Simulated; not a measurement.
# Barriers and T(E) in SiC/Be2C/TaC

Aim: where the metal's Fermi level sits in the semiconductor's gap in SiC/Be2C/TaC, and what the stack passes. The semiconductor is SiC zinc blende(111), undoped, with its far face capped by hydrogen, and the metal is TaC rock salt(111), with Be2C fluorite(111) between them (whole trilayers). After relaxation the nearest pair at the metal is C–Be at 2.22 Å, at a slant. The common net has a side of 3.097 Å, which strains the semiconductor by +0.0 %, the layer between by +1.1 % and the metal by -2.2 %, against typed lattice constants near PBE's. The first steps treat the bulk crystals alone.

Program: an electronic-structure code. Level of theory: PBE DFT, plane waves, PAW files, in the first sound run; inputs show where later runs differ. Results are calculated unless marked as measured.

## (1) Set-up

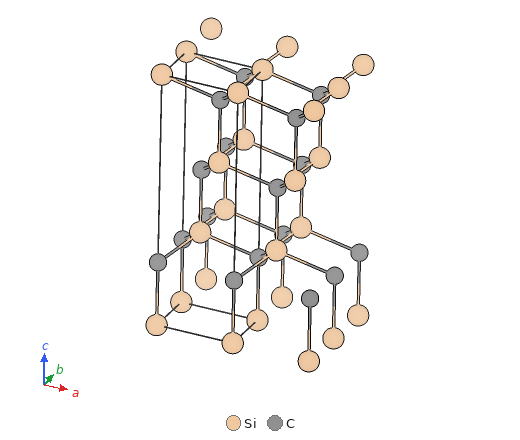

The starting structure, seen slightly off an axis (silicon light orange, carbon grey). 2×2×1 cells are drawn. Bonds to atoms that aren't drawn are left out. Some periodic images of atoms are drawn too.

## (2) The strained electrode, electrode SiC zinc blende(111)

The electrode is held to the junction's net and relaxed along the normal; its spacing is used for the ideal lead layers.

Contents of input.yaml:

```yaml
crystal:
  lattice:
    - [3.097, 0.0, 0.0]
    - [-1.5485, 2.6820806755, 0.0]
    - [0.0, 0.0, 7.5866014998]
  atoms:
    - { symbol: Si, position: [0.0, 0.0, 0.0] }
    - { symbol: C, position: [0.0, 0.0, 0.25] }
    - { symbol: Si, position: [0.3333333333, 0.6666666667, 0.3333333333] }
    - { symbol: C, position: [0.3333333333, 0.6666666667, 0.5833333333] }
    - { symbol: Si, position: [0.6666666667, 0.3333333333, 0.6666666667] }
    - { symbol: C, position: [0.6666666667, 0.3333333333, 0.9166666667] }
kpoints:
  mp_grid: { grid: [12, 12, 4] }
scf:
  occupations: { method: fermi_dirac, width: 0.1 }
  max_iter: 150
hamiltonian:
  xc: pbe
relax:
  f_tol: 0.01
  max_steps: 40
  cell: { fix: [a, b, angles] }
```

Run with:

```bash
$ dft run input.yaml --threads 4 --pin off --max-ram 16384MiB --backend cpu --events-out ev --progress --plain --runs-dir out
```

Numbers of over 12 decimals in the logs are rounded to 6 here.

What it wrote:

```text
Engine: dft, aarch64-unknown-linux-gnu
Pseudopotentials: kind: paw
Pseudopotential: Si, paw, valence charge 4, recommended cutoff 420 eV (normal), Si.paw
Pseudopotential: C, paw, valence charge 4, recommended cutoff 420 eV (normal), C.paw
Functional definition: PBE
  parameter kappa = 0.804
  parameter beta = 0.066725
  exchange = pbe_x(kappa = kappa, mu = beta*pi^2/3)
  correlation = pbe_c(beta = beta)
Crystal: 6 atoms, lattice volume = 63.017 Å³
Basis set: ecut = 420 eV, 1225 PW (Γ), exchange–correlation on 48×48×108 points (8 copies of the dense FFT grid, shifted against one another)
Bands: 18, of which v1, the nominal top of the filled ones, is band 12 counted from 1 (11 counted from 0)
Symmetry: 18 space group operations
Space group: R3m (ITA 160), of the structure as read, at distance tolerance 4.0e-5 Å
k-points: 69 of 576 (time reversal used)
Non-local potential: Si, projectors of the file, l = 0: 2, l = 1: 2, l = 2: 2
Non-local potential: C, projectors of the file, l = 0: 2, l = 1: 2, l = 2: 1
PAW form: soft (Blöchl's): semilocal exchange-correlation on the pseudo side does not see the compensation charge
PAW one-centre angular grid: Si, 110 points (default); XC on 64 Gauss nodes
PAW one-centre angular grid: C, 110 points (default); XC on 64 Gauss nodes
Initial density: superposition of atomic densities (neutral atoms: chi_scale 0, normalization atom), corrected by the library's trained network
Initial wavefunctions: pseudopotential atomic-orbital guess
Functional: x = pbe(κ = 0.804, μ = 0.219515), c = pbe(β = 0.066725)
SCF iter   1: F=—  HF=-2661.480583 eV  |F-HF|=—  |Δ(HF+E_count)|=         —  Δρ=2.38e-3  dr2=3.80e-3  ethr=1.77e-3  ⟨swp⟩=5.7  Hψ=7146  notcnv=0
preconditioner: auto → none  [insulator: Δε(μ)=1.348 eV  Ē_g=11.854 eV  σ=0.100 eV  W_gap=1.00  n_scr=4 (ndim 8)  ℏωp=22.9 eV  f_vac=0.000  D(μ)=0.00/eV (n_scr^D=0)  ε∞_Penn≈4.7]
SCF iter   2: F=—  HF=-2661.480514 eV  |F-HF|=—  |Δ(HF+E_count)|=   6.86e-5  Δρ=5.54e-4  dr2=5.85e-5  ethr=1.58e-5  ⟨swp⟩=2.3  Hψ=2590  notcnv=0
SCF iter   3: F=—  HF=-2661.480679 eV  |F-HF|=—  |Δ(HF+E_count)|=   1.65e-4  Δρ=2.58e-4  dr2=1.20e-5  ethr=2.44e-7  ⟨swp⟩=2.8  Hψ=1980  notcnv=0
iter 4 did not close the SCF: its close was put off for the readings that it lacked (scf_convergence_deferred on its scf_iter line)
SCF iter   4: F=-2661.480725 eV  HF=-2661.480725 eV  |F-HF|=1.88e-7  |Δ(HF+E_count)|=   4.61e-5  Δρ=1.36e-5  dr2=5.17e-8  ethr=5.01e-8  ⟨swp⟩=2.0  Hψ=1946  notcnv=0
iter 5 did not close the SCF: its close was put off for the readings that it lacked (scf_convergence_deferred on its scf_iter line)
SCF iter   5: F=-2661.480725 eV  HF=-2661.480725 eV  |F-HF|=7.41e-10  |Δ(HF+E_count)|=   2.12e-7  Δρ=1.49e-6  dr2=9.24e-10  ethr=2.16e-10  ⟨swp⟩=2.0  Hψ=1968  notcnv=0
SCF iter   6: F=-2661.480725 eV  HF=-2661.480725 eV  |F-HF|=3.09e-11  |Δ(HF+E_count)|=  8.72e-10  Δρ=2.40e-7  dr2=2.16e-11  ethr=3.85e-12  ⟨swp⟩=1.4  Hψ=3467  notcnv=0
SCF 1 converged in 6 iterations: F = -2661.480725 eV  dr2 = 2.16e-11
  greatest PAW one-centre occupation: 0.643 electrons in one spin orbital (limit 2), on the C atom at site 5 (counted from 0), in its partial waves of l = 0
relax step   1: F+E_penalty+E_count = -2661.48072521 eV  Δ(F+E_penalty+E_count) = +0.000e0 eV  max|allowed force component| = 6.019e-4 eV/Å  Δτ_max = 0.0000 Å  P = -0.028 GPa  Ω = 63.017 Å³  fix = [a, b, alpha, beta, gamma]  reactions: a -0.015, b -0.015 GPa  (6 SCF iters, dr2 threshold 1.00e-7 eV, accepted)
Crystal: 6 atoms, lattice volume = 63.013 Å³
Initial density: handed on by an earlier stage of this run
Initial wavefunctions: those handed on with the density
iter 1 solved again at ethr=1.37e-9 eV; its pass at ethr=3.10e-3 eV (dr2=3.29e-7 eV) is discarded
SCF iter   1: F=—  HF=-2661.480711 eV  |F-HF|=—  |Δ(HF+E_count)|=         —  Δρ=2.20e-5  dr2=3.34e-7  ethr=1.37e-9  ⟨swp⟩=2.7  Hψ=6870  notcnv=0
preconditioner: auto → none  [insulator: Δε(μ)=1.373 eV  Ē_g=11.864 eV  σ=0.100 eV  W_gap=1.00  n_scr=4 (ndim 8)  ℏωp=22.9 eV  f_vac=0.000  D(μ)=0.00/eV (n_scr^D=0)  ε∞_Penn≈4.7]
SCF iter   2: F=—  HF=-2661.480735 eV  |F-HF|=—  |Δ(HF+E_count)|=   2.39e-5  Δρ=5.92e-6  dr2=1.72e-8  ethr=1.37e-9  ⟨swp⟩=2.0  Hψ=2070  notcnv=0
iter 3 did not close the SCF: its close was put off for the readings that it lacked (scf_convergence_deferred on its scf_iter line)
SCF iter   3: F=-2661.480735 eV  HF=-2661.480735 eV  |F-HF|=8.64e-11  |Δ(HF+E_count)|=   4.45e-9  Δρ=1.91e-6  dr2=1.30e-9  ethr=7.19e-11  ⟨swp⟩=2.1  Hψ=2054  notcnv=0
iter 4 did not close the SCF: its close was put off for the readings that it lacked (scf_convergence_deferred on its scf_iter line)
SCF iter   4: F=-2661.480735 eV  HF=-2661.480735 eV  |F-HF|=1.64e-11  |Δ(HF+E_count)|=  2.50e-11  Δρ=3.09e-7  dr2=2.37e-11  ethr=5.40e-12  ⟨swp⟩=2.0  Hψ=2072  notcnv=0
iter 5 did not close the SCF: its close was put off for the readings that it lacked (scf_convergence_deferred on its scf_iter line)
SCF iter   5: F=-2661.480735 eV  HF=-2661.480735 eV  |F-HF|=9.09e-13  |Δ(HF+E_count)|=  1.86e-11  Δρ=2.91e-8  dr2=3.26e-13  ethr=1.00e-12  ⟨swp⟩=1.0  Hψ=1242  notcnv=0
iter 6 did not close the SCF: its close was put off for the readings that it lacked (scf_convergence_deferred on its scf_iter line)
SCF iter   6: F=-2661.480735 eV  HF=-2661.480735 eV  |F-HF|=4.55e-13  |Δ(HF+E_count)|=  4.55e-13  Δρ=5.73e-9  dr2=1.10e-14  ethr=1.00e-12  ⟨swp⟩=1.0  Hψ=1242  notcnv=0
SCF iter   7: F=-2661.480735 eV  HF=-2661.480735 eV  |F-HF|=0.00e0  |Δ(HF+E_count)|=  1.36e-12  Δρ=1.24e-9  dr2=7.56e-16  ethr=1.00e-12  ⟨swp⟩=1.0  Hψ=2760  notcnv=0
SCF 2 converged in 7 iterations: F = -2661.480735 eV  dr2 = 7.56e-16
relax step   2: F+E_penalty+E_count = -2661.48073472 eV  Δ(F+E_penalty+E_count) = -9.504e-6 eV  max|allowed force component| = 1.022e-3 eV/Å  Δτ_max = 0.0000 Å  P = -0.011 GPa  Ω = 63.013 Å³  energy of the carried Pulay correction = +8.637e-6 eV  fix = [a, b, alpha, beta, gamma]  reactions: a -0.010, b -0.010 GPa  (7 SCF iters, dr2 threshold 7.10e-9 eV, accepted)
Initial wavefunctions: pseudopotential atomic-orbital guess (no wavefunctions were taken with the density)
iter 1 solved again at ethr=7.88e-8 eV; its pass at ethr=3.10e-3 eV (dr2=1.89e-5 eV) is discarded
SCF iter   1: F=—  HF=-2661.480711 eV  |F-HF|=—  |Δ(HF+E_count)|=         —  Δρ=4.10e-6  dr2=4.73e-9  ethr=7.88e-8  ⟨swp⟩=3.0  Hψ=10492  notcnv=0
eigensolver tolerance schedule: the retry pair's looser diagonalisation over-reported the residual by 3996.91 of it (diagonalisation noise at 0.11 of the residual, at the tolerance the schedule requests for it); recorded, not acted on — ethr = c·dr2/N_el stays at c = 1.0e-1
SCF iter   2: F=—  HF=-2661.480735 eV  |F-HF|=—  |Δ(HF+E_count)|=   2.40e-5  Δρ=2.24e-6  dr2=1.79e-9  ethr=1.97e-11  ⟨swp⟩=3.0  Hψ=2815  notcnv=0
SCF iter   3: F=—  HF=-2661.480735 eV  |F-HF|=—  |Δ(HF+E_count)|=  2.13e-10  Δρ=1.44e-6  dr2=6.54e-10  ethr=7.44e-12  ⟨swp⟩=1.0  Hψ=1242  notcnv=0
SCF iter   4: F=—  HF=-2661.480735 eV  |F-HF|=—  |Δ(HF+E_count)|=  4.27e-11  Δρ=9.20e-7  dr2=2.44e-10  ethr=2.73e-12  ⟨swp⟩=1.0  Hψ=1242  notcnv=0
SCF iter   5: F=—  HF=-2661.480735 eV  |F-HF|=—  |Δ(HF+E_count)|=  1.82e-12  Δρ=7.00e-7  dr2=1.37e-10  ethr=1.02e-12  ⟨swp⟩=1.0  Hψ=1242  notcnv=0
SCF iter   6: F=—  HF=-2661.480735 eV  |F-HF|=—  |Δ(HF+E_count)|=  9.09e-13  Δρ=5.39e-7  dr2=8.16e-11  ethr=1.00e-12  ⟨swp⟩=1.0  Hψ=1242  notcnv=0
iter 7 did not close the SCF: its close was put off for the readings that it lacked (scf_convergence_deferred on its scf_iter line)
SCF iter   7: F=-2661.480735 eV  HF=-2661.480735 eV  |F-HF|=1.82e-12  |Δ(HF+E_count)|=  9.09e-13  Δρ=2.86e-7  dr2=2.31e-11  ethr=1.00e-12  ⟨swp⟩=1.0  Hψ=1242  notcnv=0
iter 8 did not close the SCF: its close was put off for the readings that it lacked (scf_convergence_deferred on its scf_iter line)
SCF iter   8: F=-2661.480735 eV  HF=-2661.480735 eV  |F-HF|=4.55e-13  |Δ(HF+E_count)|=  9.09e-13  Δρ=1.04e-7  dr2=3.04e-12  ethr=1.00e-12  ⟨swp⟩=1.0  Hψ=1242  notcnv=0
iter 9 did not close the SCF: its close was put off for the readings that it lacked (scf_convergence_deferred on its scf_iter line)
SCF iter   9: F=-2661.480735 eV  HF=-2661.480735 eV  |F-HF|=4.55e-13  |Δ(HF+E_count)|=  9.09e-13  Δρ=3.64e-8  dr2=3.63e-13  ethr=1.00e-12  ⟨swp⟩=1.0  Hψ=1242  notcnv=0
iter 10 did not close the SCF: its close was put off for the readings that it lacked (scf_convergence_deferred on its scf_iter line)
SCF iter  10: F=-2661.480735 eV  HF=-2661.480735 eV  |F-HF|=1.36e-12  |Δ(HF+E_count)|=  4.55e-13  Δρ=3.81e-10  dr2=8.67e-17  ethr=1.00e-12  ⟨swp⟩=1.0  Hψ=1242  notcnv=0
SCF iter  11: F=-2661.480735 eV  HF=-2661.480735 eV  |F-HF|=9.09e-13  |Δ(HF+E_count)|=  9.09e-13  Δρ=4.02e-10  dr2=8.26e-17  ethr=1.00e-12  ⟨swp⟩=1.0  Hψ=2766  notcnv=0
SCF 3 converged in 11 iterations: F = -2661.480735 eV  dr2 = 8.26e-17
relax step   3: F+E_penalty+E_count = -2661.48073472 eV  Δ(F+E_penalty+E_count) = +2.274e-12 eV  max|allowed force component| = 1.022e-3 eV/Å  Δτ_max = 0.0000 Å  P = -0.012 GPa  Ω = 63.013 Å³  fix = [a, b, alpha, beta, gamma]  reactions: a -0.011, b -0.011 GPa  stress off target by 1.37e-2 GPa on what of the cell is left free  SCF on the basis re-selected at this cell (its energy is not comparable with the rows above)  (11 SCF iters)
basis re-selected at this cell: Δ(F+E_penalty+E_count) = +2.274e-12 eV, ΔP = -0.000 GPa vs the last step (what re-selecting the basis moved, of the pressure what is left beyond the Pulay correction that the steps carried, after the strain that the cell walked since its last selection, with what the two solves' SCF thresholds leave and, on support functions, any second-order correction that the steps lacked; it is no  [...]
SCF converged after 11 iterations
Free energy (F): -2661.480735 eV
Harris-Foulkes:  -2661.480735 eV  (|F-HF|=9.09e-13)
Internal energy: -2661.480680 eV  (E = F + TS)
E sigma→0 (E₀):  -2661.480708 eV
Entropy (-TS):   -0.000054 eV (-0.009 meV/atom)
Fermi energy:    10.071551 eV
--- Per-component energies (eV) ---
  E_band       = 82.509951
  E_kinetic    = 404.742827
  E_local      = -315.956988  (includes V_loc(G=0)·N_el)
  E_nonlocal   = 154.990211
  E_hartree    = 96.611039
  E_xc         = -315.708293
  E_vxc        = -327.066085  (∫ρ·V_xc dr)
  E_paw        = -1836.062422  (= ΣΔE_a)
  E_vpaw       = -27.422126  (= ΣTr[D̂ρ^β])
  E_aug_tail   = 0.000034  (compensation charges beyond the density's cutoff)
  E_ewald      = -850.097088
  E_smearing   = -0.000054  (= −TS)
  E_closure    = 0.000000  (closes the sum)
  Σ components = -2661.480735   (vs F -2661.480735, Δ=0.00e0)
--- Forces (eV/Å), atoms counted from 1 ---
  atom   1  Si    -0.00000000     0.00000000     0.00102225
  atom   2  C      0.00000000    -0.00000000    -0.00102214
  atom   3  Si    -0.00000000     0.00000000     0.00102225
  atom   4  C      0.00000000    -0.00000000    -0.00102214
  atom   5  Si    -0.00000000     0.00000000     0.00102225
  atom   6  C      0.00000000    -0.00000000    -0.00102214
  max |Σ_I F_I| component: 3.54e-7 eV/Å
--- Stress (GPa, compression-positive) ---
       -0.010601       0.000000      -0.000000
        0.000000      -0.010601      -0.000000
       -0.000000      -0.000000      -0.013740
  P = ⅓ Tr σ = -0.0116 GPa (-0.116 kbar)
--- Relaxed structure (2 steps of the walk, 2 accepted, 1 SCFs on fresh bases) ---
  F+E_penalty+E_count = -2661.48073472 eV   max|allowed force component| = 1.022e-3 eV/Å   (the final SCF, on the basis selected at the relaxed cell)
  cell:  # Å, volume = 63.0125 Å³
    - [3.097000, 0, 0]
    - [-1.548500, 2.682081, 0]
    - [0, 0, 7.586017]
  atoms:
    - { symbol: Si, position: [0, 0, -3.873759538431512e-6] }
    - { symbol: C, position: [0, 0, 0.250004] }
    - { symbol: Si, position: [0.333333, 0.666667, 0.333329] }
    - { symbol: C, position: [0.333333, 0.666667, 0.583337] }
    - { symbol: Si, position: [0.666667, 0.333333, 0.666663] }
    - { symbol: C, position: [0.666667, 0.333333, 0.916671] }
```

Run time: 7.2 s. Hardware: 4 threads of Arm Neoverse V1, shared host; peak memory 0.43 GiB; 28 s of CPU time.

Little changed from the start: no atom moved by 0.005 Å and no cell edge by 0.1 %.

This step gave:

```
free energy  : -2661.4807 eV
Fermi energy : 10.07 eV
pressure     : -0.01165 GPa
```

## (3) Layer spacing of the electrode, electrode TaC rock salt(111)

System of this step: TaC. Symmetry: R-3m, No. 166, trigonal system. Conventional cell: a = 3.097 Å, b = 3.097 Å, c = 7.881 Å, α = 90.00°, β = 90.00°, γ = 120.00°. Nearest to Ta lie 6 C at 2.22 Å. C has 6 Ta at 2.22 Å nearest. Farther neighbours are not listed.

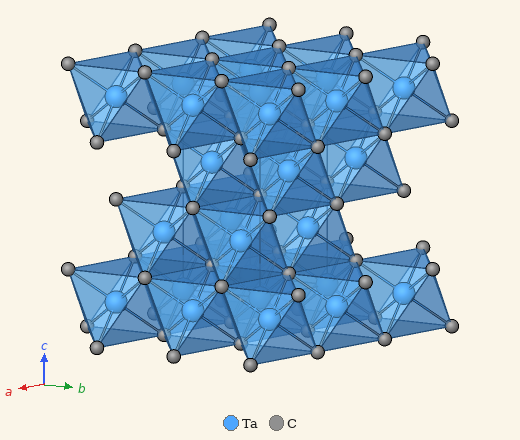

The cell of this step (tantalum blue, carbon grey). 2×2×1 cells are drawn. Some periodic images of atoms are drawn too.

The electrode is held to the junction's net and relaxed along the normal; its spacing is used for the ideal lead layers.

input.yaml, the sections that differ from step 2:

```yaml
crystal:
  lattice:
    - [3.097, 0.0, 0.0]
    - [-1.5485, 2.6820806755, 0.0]
    - [0.0, 0.0, 7.8810501371]
  atoms:
    - { symbol: Ta, position: [0.0, 0.0, 0.0] }
    - { symbol: C, position: [0.3333333333, 0.6666666667, 0.1666666667] }
    - { symbol: Ta, position: [0.6666666667, 0.3333333333, 0.3333333333] }
    - { symbol: C, position: [0.0, 0.0, 0.5] }
    - { symbol: Ta, position: [0.3333333333, 0.6666666667, 0.6666666667] }
    - { symbol: C, position: [0.6666666667, 0.3333333333, 0.8333333333] }
# kpoints, scf, hamiltonian, relax: as in step 2
```

What it wrote:

```text
[...]
Crystal: 6 atoms, lattice volume = 65.463 Å³
Basis set: ecut = 420 eV, 1263 PW (Γ), exchange–correlation on 48×48×108 points (8 copies of the dense FFT grid, shifted against one another)
Bands: 32, of which v1, the nominal top of the filled ones, is band 26 counted from 1 (25 counted from 0)
Symmetry: 36 space group operations
[...]
k-points: 69 of 576
[...]
SCF iter   1: F=—  HF=-30553.066335 eV  |F-HF|=—  |Δ(HF+E_count)|=         —  Δρ=1.98e-3  dr2=1.59e-3  ethr=1.77e-3  ⟨swp⟩=5.3  Hψ=8981  notcnv=0
[...]
SCF iter   6: F=-30553.066419 eV  HF=-30553.066419 eV  |F-HF|=5.75e-10  |Δ(HF+E_count)|=   1.79e-9  Δρ=2.36e-6  dr2=2.33e-9  ethr=1.95e-10  ⟨swp⟩=2.9  Hψ=7526  notcnv=0
SCF 1 converged in 6 iterations: F = -30553.066419 eV  dr2 = 2.33e-9
[...]
relax step   1: F+E_penalty+E_count = -30553.06641936 eV  Δ(F+E_penalty+E_count) = +0.000e0 eV  max|allowed force component| = 1.011e-26 eV/Å  Δτ_max = 0.0000 Å  P = +9.322 GPa  Ω = 65.463 Å³  fix = [a, b, alpha, beta, gamma]  reactions: a +14.243, b +14.243 GPa  (6 SCF iters, dr2 threshold 1.00e-7 eV, accepted)
Crystal: 6 atoms, lattice volume = 65.354 Å³
[...]
SCF iter   4: F=-30553.066641 eV  HF=-30553.066641 eV  |F-HF|=1.02e-9  |Δ(HF+E_count)|=   2.00e-7  Δρ=5.19e-6  dr2=1.36e-8  ethr=1.18e-9  ⟨swp⟩=4.0  Hψ=6996  notcnv=0
SCF 2 converged in 4 iterations: F = -30553.066641 eV  dr2 = 1.36e-8
relax step   2: F+E_penalty+E_count = -30553.06664083 eV  Δ(F+E_penalty+E_count) = -2.215e-4 eV  max|allowed force component| = 2.094e-26 eV/Å  Δτ_max = 0.0000 Å  P = +9.923 GPa  Ω = 65.354 Å³  energy of the carried Pulay correction = +2.106e-4 eV  fix = [a, b, alpha, beta, gamma]  reactions: a +14.639, b +14.639 GPa  (4 SCF iters, dr2 threshold 6.00e-7 eV, accepted)
Crystal: 6 atoms, lattice volume = 65.407 Å³
[...]
SCF iter   3: F=-30553.066619 eV  HF=-30553.066619 eV  |F-HF|=7.07e-8  |Δ(HF+E_count)|=   3.88e-7  Δρ=1.77e-5  dr2=1.67e-7  ethr=1.18e-9  ⟨swp⟩=4.3  Hψ=7017  notcnv=0
SCF 3 converged in 3 iterations: F = -30553.066619 eV  dr2 = 1.67e-7
relax step   3: F+E_penalty+E_count = -30553.06661938 eV  Δ(F+E_penalty+E_count) = +2.145e-5 eV  max|allowed force component| = 4.832e-27 eV/Å  Δτ_max = 0.0000 Å  P = +9.631 GPa  Ω = 65.407 Å³  energy of the carried Pulay correction = +1.085e-4 eV  fix = [a, b, alpha, beta, gamma]  reactions: a +14.447, b +14.447 GPa  (3 SCF iters, dr2 threshold 6.00e-7 eV, accepted)
[...]
SCF iter   4: F=-30553.066508 eV  HF=-30553.066508 eV  |F-HF|=0.00e0  |Δ(HF+E_count)|=  1.27e-10  Δρ=2.32e-7  dr2=2.59e-11  ethr=1.00e-12  ⟨swp⟩=4.8  Hψ=7626  notcnv=0
SCF 4 converged in 4 iterations: F = -30553.066508 eV  dr2 = 2.59e-11
relax step   4: F+E_penalty+E_count = -30553.06650755 eV  Δ(F+E_penalty+E_count) = +1.118e-4 eV  max|allowed force component| = 4.967e-28 eV/Å  Δτ_max = 0.0000 Å  P = +9.629 GPa  Ω = 65.407 Å³  fix = [a, b, alpha, beta, gamma]  reactions: a +14.445, b +14.445 GPa  stress off target by 5.01e-3 GPa on what of the cell is left free  SCF on the basis re-selected at this cell (its energy is not comparable with the rows above)  (4 SCF iters)
[...]
SCF converged after 4 iterations
Free energy (F): -30553.066508 eV
[...]
Internal energy: -30553.006641 eV  (E = F + TS)
E sigma→0 (E₀):  -30553.036574 eV
Entropy (-TS):   -0.059866 eV (-9.978 meV/atom)
Fermi energy:    20.313219 eV
[...]
--- Stress (GPa, compression-positive) ---
       14.445397       0.000000       0.000000
        0.000000      14.445397      -0.000000
        0.000000       0.000000      -0.005007
  P = ⅓ Tr σ = 9.6286 GPa (96.286 kbar)
--- Relaxed structure (3 steps of the walk, 3 accepted, 1 SCFs on fresh bases) ---
[...]
cell:  # Å, volume = 65.4070 Å³
    - [3.097000, 0, 0]
    - [-1.548500, 2.682081, 0]
    - [0, 0, 7.874284]
  atoms:
    - { symbol: Ta, position: [0, 0, 0] }
    - { symbol: C, position: [0.333333, 0.666667, 0.166667] }
    - { symbol: Ta, position: [0.666667, 0.333333, 0.333333] }
    - { symbol: C, position: [0, 0, 0.500000] }
    - { symbol: Ta, position: [0.333333, 0.666667, 0.666667] }
    - { symbol: C, position: [0.666667, 0.333333, 0.833333] }
```

The job ended after 6.9 s (4 threads; peak memory 0.44 GiB).

Little changed from the start: no atom moved by 0.005 Å and no cell edge by 0.1 %.

This step gave:

```
free energy  : -30553.0665 eV
Fermi energy : 20.31 eV
pressure     : 9.629 GPa
```

[end of part 1 of 5]

[Logs are printed without paths, hosts, clocks, repeated set-up lines and the standing remarks that a program may print on its own settings, such as how far it seeks lower states.]

[Hosts, paths, dates, database ids (printed as entryN), source tags and the programs' standing remarks are cut or masked in the printed files.]
